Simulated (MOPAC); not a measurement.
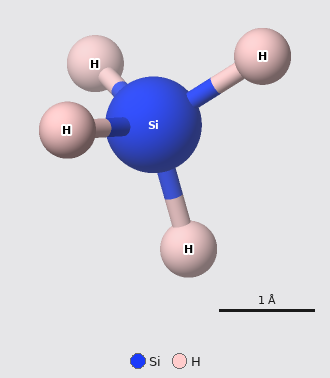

*The structure as given in the input (ball-and-stick view, seen at a tilt).*

Bond lengths as drawn: H–Si 1.41 Å.

# SiH$_{4}$: frequency calculation

- system: SiH$_{4}$
- method: MNDOD, closed shell (MOPAC 23.2.5)

The geometry was optimised with MNDOD.

### The program's output
```
MOPAC v23.2.5
MNDOD CALCULATION RESULTS

 *  MNDOD      - The MNDOD Hamiltonian to be used
 *  SINGLET    - SPIN STATE DEFINED AS A SINGLET
 *  FORCE      - FORCE CALCULATION SPECIFIED
 *  THREADS=1  - MULTI-THREADING NOT USED
 *  AUX        - OUTPUT AUXILIARY INFORMATION
 *  THERMO     - THERMODYNAMIC QUANTITIES TO BE CALCULATED
MNDOD SINGLET FORCE THERMO THREADS=1 AUX(PRECISION=6)
 H4Si, MNDOD

   ATOM   CHEMICAL          X               Y               Z
  NUMBER   SYMBOL      (ANGSTROMS)     (ANGSTROMS)     (ANGSTROMS)

     1      Si         -0.00451900  *   0.00661100  *   0.00471100  *
     2       H          0.91780500  *  -0.63727800  *   0.85461600  *
     3       H         -1.26809300  *   0.04910300  *   0.62860000  *
     4       H         -0.10283400  *  -0.70579500  *  -1.20793800  *
     5       H          0.43504900  *   1.32049700  *  -0.25639800  *

          CARTESIAN COORDINATES

    NO.       ATOM           X           Y           Z

     1        Si         -0.0045      0.0066      0.0047
     2         H          0.9178     -0.6373      0.8546
     3         H         -1.2681      0.0491      0.6286
     4         H         -0.1028     -0.7058     -1.2079
     5         H          0.4350      1.3205     -0.2564

           Empirical Formula: H4 Si  =     5 atoms

      MOLECULAR POINT GROUP   :   Td

 SINGLET STATE CALCULATION

      RHF CALCULATION, NO. OF DOUBLY OCCUPIED LEVELS = 4

          HEAT OF FORMATION =      10.398270 KCALS/MOLE

          CARTESIAN COORDINATE DERIVATIVES

   NUMBER  ATOM         X            Y            Z

     1      Si      0.010703     0.003682     0.005706
     2       H     -0.011246     0.000513    -0.003374
     3       H      0.001533    -0.002726    -0.003134
     4       H     -0.002085    -0.002776     0.004231
     5       H      0.001095     0.001306    -0.003429

 DIPOLE           X         Y         Z       TOTAL
 POINT-CHG.     0.000    -0.000     0.000     0.000
 HYBRID         0.000    -0.000     0.000     0.000
 SUM            0.000    -0.000     0.000     0.000

          GRADIENT NORM =   0.01905

          MOLECULAR WEIGHT =   32.12

          ROTATIONAL CONSTANTS IN CM(-1)

          A =    3.15565039   B =    3.15555632   C =    3.15552860

           PRINCIPAL MOMENTS OF INERTIA IN UNITS OF 10**(-40)*GRAM-CM**2

          A =        8.8711   B =        8.8713   C =        8.8714

          ORIENTATION OF MOLECULE IN FORCE CALCULATION

    NO.       ATOM         X         Y         Z

     1         Si       0.0000   -0.0000    0.0000
     2          H       1.4098   -0.0000    0.0000
     3          H      -0.4699    1.3292    0.0000
     4          H      -0.4700   -0.6647    1.1511
     5          H      -0.4699   -0.6646   -1.1512

    FIRST DERIVATIVES WILL BE USED IN THE CALCULATION OF SECOND DERIVATIVES

          ESTIMATED TIME TO COMPLETE CALCULATION =        0.23 SECONDS

    FOR POINT-GROUP Td   THERE ARE  24 UNIQUE SYMMETRY FUNCTIONS.

 STEP:   1 TIME =     0.00 SECS, INTEGRAL =      0.00 TIME LEFT: 172799.99
 STEP:   2 TIME =     0.00 SECS, INTEGRAL =      0.00 TIME LEFT: 172799.99
 STEP:   3 TIME =     0.00 SECS, INTEGRAL =      0.00 TIME LEFT: 172799.99
 STEP:   4 TIME =     0.00 SECS, INTEGRAL =      0.00 TIME LEFT: 172799.99
 STEP:   5 TIME =     0.00 SECS, INTEGRAL =      0.00 TIME LEFT: 172799.99
 STEP:   6 TIME =     0.00 SECS, INTEGRAL =      0.00 TIME LEFT: 172799.99
 STEP:   7                       INTEGRAL =      0.00 TIME LEFT: 172799.99
 STEP:   8                       INTEGRAL =      0.00 TIME LEFT: 172799.99
 STEP:   9                       INTEGRAL =      0.00 TIME LEFT: 172799.99
 STEP:  10                       INTEGRAL =      0.00 TIME LEFT: 172799.99
 STEP:  11                       INTEGRAL =      0.00 TIME LEFT: 172799.99
 STEP:  12                       INTEGRAL =      0.00 TIME LEFT: 172799.99
 STEP:  13                       INTEGRAL =      0.00 TIME LEFT: 172799.99
 STEP:  14                       INTEGRAL =      0.00 TIME LEFT: 172799.99
 STEP:  15                       INTEGRAL =      0.00 TIME LEFT: 172799.99

(To convert to Hartree/Bohr^2, multiply by (10^(-21) x N x a0^2)/(4.184 x 627.51) =  0.0642)

           FORCE MATRIX IN MILLIDYNES/ANGSTROM

                 Si  1       H  2       H  3       H  4       H  5
 ------------------------------------------------------------------
    Si    1   9.586780
     H    2   3.162890   3.381775
     H    3   3.162709   0.278798   3.381775
     H    4   3.162455   0.278814   0.278814   3.381775
     H    5   3.162456   0.278809   0.278809   0.278809   3.381775

          HEAT OF FORMATION =      10.398270 KCALS/MOLE

          ZERO POINT ENERGY      21.357 KCAL/MOL

           NORMAL COORDINATE ANALYSIS (Total motion = 1 Angstrom)

   Root No.       1         2         3         4         5         6         7         8

                 1 E       1 E       1 T2      1 T2      1 T2      2 T2      2 T2      2 T2

                1023.2    1023.2    1087.6    1087.6    1087.6    2402.4    2402.4    2402.4

           1   -0.0000    0.0000   -0.0161    0.0018   -0.0237   -0.0197   -0.0112    0.0021
           2   -0.0000    0.0000   -0.0230   -0.0012    0.0166    0.0124   -0.0154    0.0094
           3    0.0000    0.0000   -0.0001   -0.0289   -0.0021    0.0036   -0.0082   -0.0206
           4    0.0000    0.0000   -0.0050    0.0005   -0.0073    0.4373    0.2485   -0.0473
           5    0.2243   -0.1104    0.2436    0.0125   -0.1760    0.0082   -0.0102    0.0062
           6   -0.1105   -0.2243    0.0006    0.3066    0.0227    0.0024   -0.0054   -0.0136
           7    0.2114   -0.1041    0.2301   -0.0127    0.1654    0.1259   -0.0899    0.0634
           8    0.0748   -0.0368    0.0760   -0.0051    0.0662   -0.3846    0.2232   -0.1693
           9    0.1105    0.2243    0.0006    0.3066    0.0227    0.0024   -0.0054   -0.0136
          10   -0.1959   -0.1310    0.1120    0.0671    0.2572    0.0150    0.0255   -0.1658
          11   -0.0857    0.2031    0.1605    0.1342   -0.1674    0.0478    0.0363   -0.2303
          12   -0.1295    0.0638    0.1446    0.0959    0.0077   -0.0663   -0.0859    0.3959
          13   -0.0155    0.2352    0.1117   -0.1047    0.2445   -0.0298    0.1275    0.0903
          14   -0.2133   -0.0558    0.1600   -0.1088   -0.1853   -0.0156    0.1806    0.1319
          15    0.1295   -0.0638   -0.1441    0.0966    0.0065   -0.0387    0.3251    0.2042

   Root No.       9

                 1 A1

                2424.4

           1    0.0000
           2    0.0000
           3    0.0000
           4    0.2500
           5   -0.0000
           6    0.0000
           7   -0.0833
           8    0.2357
           9    0.0000
          10   -0.0833
          11   -0.1179
          12    0.2041
          13   -0.0833
          14   -0.1178
          15   -0.2041

           MASS-WEIGHTED COORDINATE ANALYSIS (NORMAL COORDINATES)

   Root No.       1         2         3         4         5         6         7         8

                 1 E       1 E       1 T2      1 T2      1 T2      2 T2      2 T2      2 T2

                1023.2    1023.2    1087.6    1087.6    1087.6    2402.4    2402.4    2402.4

           1   -0.0000    0.0000   -0.1672    0.0093   -0.2386   -0.1685   -0.1085    0.0192
           2   -0.0000    0.0000   -0.2386   -0.0167    0.1666    0.1058   -0.1497    0.0834
           3    0.0000    0.0000    0.0083   -0.2909   -0.0172    0.0307   -0.0799   -0.1823
           4    0.0000    0.0000   -0.0098    0.0005   -0.0140    0.7095    0.4566   -0.0806
           5    0.4549   -0.2075    0.4794    0.0336   -0.3347    0.0132   -0.0187    0.0104
           6   -0.2075   -0.4549   -0.0168    0.5844    0.0346    0.0039   -0.0100   -0.0228
           7    0.4289   -0.1957    0.4526   -0.0057    0.3162    0.2042   -0.1652    0.1068
           8    0.1516   -0.0692    0.1495   -0.0032    0.1266   -0.6240    0.4101   -0.2847
           9    0.2075    0.4549   -0.0168    0.5844    0.0346    0.0038   -0.0100   -0.0228
          10   -0.3839   -0.2736    0.2153    0.1417    0.4883    0.0242    0.0464   -0.2787
          11   -0.1834    0.4010    0.3087    0.2604   -0.3220    0.0773    0.0661   -0.3870
          12   -0.2627    0.1198    0.2788    0.1915    0.0125   -0.1072   -0.1568    0.6656
          13   -0.0450    0.4693    0.2247   -0.1857    0.4690   -0.0482    0.2348    0.1514
          14   -0.4231   -0.1243    0.3221   -0.2026   -0.3494   -0.0251    0.3325    0.2211
          15    0.2626   -0.1198   -0.2893    0.1753    0.0092   -0.0625    0.5984    0.3422

   Root No.       9

                 1 A1

                2424.4

           1    0.0000
           2    0.0000
           3    0.0000
           4    0.5000
           5   -0.0000
           6    0.0000
           7   -0.1667
           8    0.4714
           9    0.0000
          10   -0.1667
          11   -0.2357
          12    0.4082
          13   -0.1667
          14   -0.2357
          15   -0.4083

          DESCRIPTION OF VIBRATIONS

 VIBRATION          2    1E          ATOM PAIR     ENERGY CONTRIBUTION    RADIAL
 FREQUENCY          1023.15         Si1 -- H 2         +25.0% ( 40.0%)      0.0%
 TRANSITION DIPOLE   0.0000         Si1 -- H 3         +25.0% ( 40.0%)      0.0%
 TRAVEL (Ang.)       0.5114         Si1 -- H 4         +25.0% ( 40.0%)      0.0%
 REDUCED MASS        0.2520         Si1 -- H 5         +25.0% ( 40.0%)      0.0%
 EFFECTIVE MASS      1.0079
 FORCE CONSTANT      0.1554

 VIBRATION          5    1T2         ATOM PAIR     ENERGY CONTRIBUTION    RADIAL
 FREQUENCY          1087.62         Si1 -- H 4         +36.3% ( 51.8%)      0.0%
 TRANSITION DIPOLE   2.1119         Si1 -- H 5         +36.2% ( 51.7%)      0.0%
 TRAVEL (Ang.)       0.3650         Si1 -- H 3         +13.9% ( 32.1%)     15.9%
 REDUCED MASS        0.4657         Si1 -- H 2         +13.6% ( 31.6%)     16.6%
 EFFECTIVE MASS      2.1844
 FORCE CONSTANT      0.3245

 VIBRATION          8    2T2         ATOM PAIR     ENERGY CONTRIBUTION    RADIAL
 FREQUENCY          2402.36         Si1 -- H 4         +69.6% ( 84.2%)     99.8%
 TRANSITION DIPOLE   1.2035         Si1 -- H 5         +19.7% ( 44.8%)     92.7%
 TRAVEL (Ang.)       0.2273         Si1 -- H 3          +9.8% ( 31.6%)     84.0%
 REDUCED MASS        0.5439         Si1 -- H 2          +0.9% (  9.5%)     24.5%
 EFFECTIVE MASS      1.4009
 FORCE CONSTANT      1.8494

 VIBRATION          9    1A1         ATOM PAIR     ENERGY CONTRIBUTION    RADIAL
 FREQUENCY          2424.43         Si1 -- H 5         +25.0% ( 48.9%)    100.0%
 TRANSITION DIPOLE   0.0000         Si1 -- H 4         +25.0% ( 48.9%)    100.0%
 TRAVEL (Ang.)       0.3322         Si1 -- H 2         +25.0% ( 48.9%)    100.0%
 REDUCED MASS        0.2520         Si1 -- H 3         +25.0% ( 48.9%)    100.0%
 EFFECTIVE MASS      1.0079
 FORCE CONSTANT      0.8725

      SYMMETRY NUMBER FOR POINT-GROUP Td  = 12

          SYSTEM IS A GROUND STATE

 H4Si, MNDOD

          MOLECULE IS NOT LINEAR

          THERE ARE  9 GENUINE VIBRATIONS IN THIS SYSTEM
          THIS THERMODYNAMICS CALCULATION IS LIMITED TO
          MOLECULES WHICH HAVE NO INTERNAL ROTATIONS

                    CALCULATED THERMODYNAMIC PROPERTIES
                                          *
   TEMP. (K)   PARTITION FUNCTION   H.O.F.    ENTHALPY  HEAT CAPACITY ENTROPY
                                   KCAL/MOL   CAL/MOLE    CAL/K/MOL  CAL/K/MOL

 298.00  VIB.     0.1031D+01                    91.6092     1.5849     0.3674
         ROT.     0.7856D+02                   888.3052     2.9809    11.6529
         INT.     0.8096D+02                   979.9144     4.5658    12.0203
         TRA.     0.1760D+27                  1480.5087     4.9681    36.3302
         TOT.                       10.398    2460.4231     9.5340    48.3505

 200.00  VIB.     0.1002D+01                     7.4615     0.2834     0.0422
         ROT.     0.4319D+02                   596.1780     2.9809    10.4642
         INT.     0.4330D+02                   603.6395     3.2643    10.5064
         TRA.     0.9676D+26                   993.6300     4.9681    34.3491
         TOT.                        9.535    1597.2695     8.2325    44.8555

 210.00  VIB.     0.1004D+01                    10.7148     0.3694     0.0581
         ROT.     0.4647D+02                   625.9869     2.9809    10.6096
         INT.     0.4664D+02                   636.7017     3.3503    10.6677
         TRA.     0.1041D+27                  1043.3115     4.9681    34.5915
         TOT.                        9.618    1680.0132     8.3184    45.2592

 220.00  VIB.     0.1005D+01                    14.8919     0.4681     0.0775
         ROT.     0.4983D+02                   655.7958     2.9809    10.7483
         INT.     0.5008D+02                   670.6877     3.4490    10.8258
         TRA.     0.1116D+27                  1092.9930     4.9681    34.8226
         TOT.                        9.702    1763.6807     8.4172    45.6484

 230.00  VIB.     0.1007D+01                    20.1178     0.5790     0.1007
         ROT.     0.5327D+02                   685.6047     2.9809    10.8808
         INT.     0.5362D+02                   705.7225     3.5599    10.9815
         TRA.     0.1193D+27                  1142.6745     4.9681    35.0434
         TOT.                        9.786    1848.3970     8.5281    46.0249

 240.00  VIB.     0.1009D+01                    26.5110     0.7014     0.1279
         ROT.     0.5678D+02                   715.4136     2.9809    11.0077
         INT.     0.5728D+02                   741.9246     3.6823    11.1356
         TRA.     0.1272D+27                  1192.3560     4.9681    35.2549
         TOT.                        9.872    1934.2806     8.6505    46.3904

 250.00  VIB.     0.1011D+01                    34.1813     0.8343     0.1592
         ROT.     0.6036D+02                   745.2225     2.9809    11.1294
         INT.     0.6105D+02                   779.4038     3.8152    11.2886
         TRA.     0.1352D+27                  1242.0375     4.9681    35.4577
         TOT.                        9.959    2021.4413     8.7834    46.7462

 260.00  VIB.     0.1014D+01                    43.2288     0.9767     0.1947
         ROT.     0.6402D+02                   775.0314     2.9809    11.2463
         INT.     0.6494D+02                   818.2602     3.9576    11.4409
         TRA.     0.1434D+27                  1291.7190     4.9681    35.6525
         TOT.                       10.048    2109.9792     8.9257    47.0934

 270.00  VIB.     0.1018D+01                    53.7427     1.1274     0.2343
         ROT.     0.6775D+02                   804.8403     2.9809    11.3588
         INT.     0.6896D+02                   858.5830     4.1083    11.5931
         TRA.     0.1518D+27                  1341.4005     4.9681    35.8400
         TOT.                       10.138    2199.9835     9.0765    47.4331

 280.00  VIB.     0.1022D+01                    65.8015     1.2855     0.2782
         ROT.     0.7155D+02                   834.6492     2.9809    11.4672
         INT.     0.7312D+02                   900.4507     4.2663    11.7453
         TRA.     0.1603D+27                  1391.0820     4.9681    36.0207
         TOT.                       10.229    2291.5327     9.2345    47.7660

 290.00  VIB.     0.1027D+01                    79.4726     1.4497     0.3261
         ROT.     0.7541D+02                   864.4581     2.9809    11.5718
         INT.     0.7742D+02                   943.9307     4.4306    11.8979
         TRA.     0.1689D+27                  1440.7635     4.9681    36.1950
         TOT.                       10.323    2384.6942     9.3988    48.0929

 300.00  VIB.     0.1032D+01                    94.8133     1.6192     0.3781
         ROT.     0.7935D+02                   894.2670     2.9809    11.6728
         INT.     0.8186D+02                   989.0803     4.6001    12.0509
         TRA.     0.1778D+27                  1490.4450     4.9681    36.3634
         TOT.                       10.417    2479.5253     9.5682    48.4144

 310.00  VIB.     0.1037D+01                   111.8708     1.7929     0.4340
         ROT.     0.8335D+02                   924.0759     2.9809    11.7706
         INT.     0.8647D+02                  1035.9467     4.7738    12.2046
         TRA.     0.1867D+27                  1540.1265     4.9681    36.5263
         TOT.                       10.514    2576.0732     9.7420    48.7309

 320.00  VIB.     0.1044D+01                   130.6833     1.9701     0.4937
         ROT.     0.8741D+02                   953.8848     2.9809    11.8652
         INT.     0.9125D+02                  1084.5681     4.9510    12.3590
         TRA.     0.1958D+27                  1589.8080     4.9681    36.6841
         TOT.                       10.612    2674.3761     9.9191    49.0430

 330.00  VIB.     0.1051D+01                   151.2809     2.1498     0.5571
         ROT.     0.9154D+02                   983.6937     2.9809    11.9570
         INT.     0.9620D+02                  1134.9746     5.1307    12.5141
         TRA.     0.2051D+27                  1639.4895     4.9681    36.8369
         TOT.                       10.712    2774.4641    10.0989    49.3510

 340.00  VIB.     0.1059D+01                   173.6861     2.3315     0.6240
         ROT.     0.9573D+02                  1013.5026     2.9809    12.0459
         INT.     0.1013D+03                  1187.1887     5.3124    12.6699
         TRA.     0.2145D+27                  1689.1710     4.9681    36.9853
         TOT.                       10.814    2876.3597    10.2805    49.6552

 350.00  VIB.     0.1067D+01                   197.9150     2.5145     0.6942
         ROT.     0.9999D+02                  1043.3115     2.9809    12.1323
         INT.     0.1067D+03                  1241.2265     5.4953    12.8265
         TRA.     0.2240D+27                  1738.8525     4.9681    37.1293
         TOT.                       10.918    2980.0790    10.4635    49.9558

 360.00  VIB.     0.1076D+01                   223.9779     2.6982     0.7676
         ROT.     0.1043D+03                  1073.1204     2.9809    12.2163
         INT.     0.1122D+03                  1297.0983     5.6791    12.9839
         TRA.     0.2337D+27                  1788.5340     4.9681    37.2692
         TOT.                       11.023    3085.6323    10.6472    50.2531

 370.00  VIB.     0.1086D+01                   251.8800     2.8823     0.8440
         ROT.     0.1087D+03                  1102.9293     2.9809    12.2980
         INT.     0.1180D+03                  1354.8093     5.8631    13.1420
         TRA.     0.2435D+27                  1838.2155     4.9681    37.4053
         TOT.                       11.131    3193.0248    10.8313    50.5474

 380.00  VIB.     0.1096D+01                   281.6227     3.0662     0.9233
         ROT.     0.1131D+03                  1132.7382     2.9809    12.3775
         INT.     0.1240D+03                  1414.3609     6.0471    13.3008
         TRA.     0.2534D+27                  1887.8970     4.9681    37.5378
         TOT.                       11.240    3302.2579    11.0153    50.8387

 390.00  VIB.     0.1107D+01                   313.2032     3.2498     1.0054
         ROT.     0.1176D+03                  1162.5471     2.9809    12.4549
         INT.     0.1302D+03                  1475.7503     6.2307    13.4603
         TRA.     0.2635D+27                  1937.5785     4.9681    37.6669
         TOT.                       11.351    3413.3288    11.1988    51.1272

 400.00  VIB.     0.1119D+01                   346.6161     3.4327     1.0900
         ROT.     0.1222D+03                  1192.3560     2.9809    12.5304
         INT.     0.1367D+03                  1538.9721     6.4136    13.6203
         TRA.     0.2737D+27                  1987.2600     4.9681    37.7927
         TOT.                       11.464    3526.2321    11.3817    51.4130

   *: NOTE: HEATS OF FORMATION ARE RELATIVE TO THE
            ELEMENTS IN THEIR STANDARD STATE AT 298K
              (=  Standard Enthalpy of Formation).

            Hvib:  Zero-point energy is not included.
                   frequencies of less than zero cm-1 are not included.
            Hrot = (3/2)RT
            Htra = (3/2)RT + pV = (5/2)RT

            Heat capacity is Cp, not Cv

           FORCE CONSTANT IN CARTESIAN COORDINATES (Millidynes/A)

    ATOM   CHEMICAL       X               Y               Z
   NUMBER   SYMBOL  FORCE CONSTANT  FORCE CONSTANT  FORCE CONSTANT

      1      Si        5.534880        5.534880        5.534880
      2       H        3.334383        0.398449        0.398449
      3       H        0.724674        3.008157        0.398449
      4       H        0.724712        1.051009        2.355559
      5       H        0.724604        1.050759        2.355917

 *                    *
 * JOB ENDED NORMALLY *
 *                    *

 TOTAL JOB TIME:             0.02 SECONDS

 == MOPAC DONE ==
```

This output came from the following input.

### Input file (calc.mop)
```
MNDOD SINGLET FORCE THERMO THREADS=1 AUX(PRECISION=6)
H4Si, MNDOD

Si    -0.004519 +1     0.006611 +1     0.004711 +1
H      0.917805 +1    -0.637278 +1     0.854616 +1
H     -1.268093 +1     0.049103 +1     0.628600 +1
H     -0.102834 +1    -0.705795 +1    -1.207938 +1
H      0.435049 +1     1.320497 +1    -0.256398 +1
```

Launched with:
```bash
mopac calc.mop
```

### Summary

- outcome: converged
- heat of formation: 10.40 kcal/mol
- basis functions: 13
- zero-point energy: 0.034035 hartree
- wavenumbers, lowest and highest: 1023 and 2424 cm⁻¹
- hardware: 1 thread of Arm Neoverse V1, 24 GiB of memory available, shared host
- peak memory: 0.081 GiB

MOPAC's energies along a path are heats of formation.
